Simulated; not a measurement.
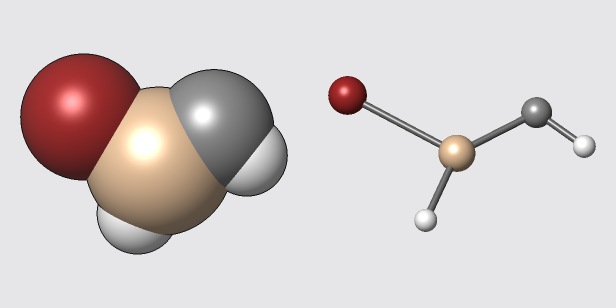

Both panels show the same species. Colours: carbon grey, silicon light orange, bromine red, hydrogen white.

Charge −1, singlet. The geometry was computed by an optimisation with PBE0-D4/def2-TZVPD. No frequency run is at hand to confirm it as a minimum.

Identify the structure.

The species is CH₂BrSi⁻. The point group is Cs. All atoms lie on one plane. Coordination: 1 C bent; 1 Si trigonal planar.

Run time: a run of the PBE0-D4/def2-TZVPD calculation behind this (5 atoms in its input) needed 14 s on 2 threads of Intel Xeon 6975P-C. The host was shared, so the time is rough. The program was a development build.
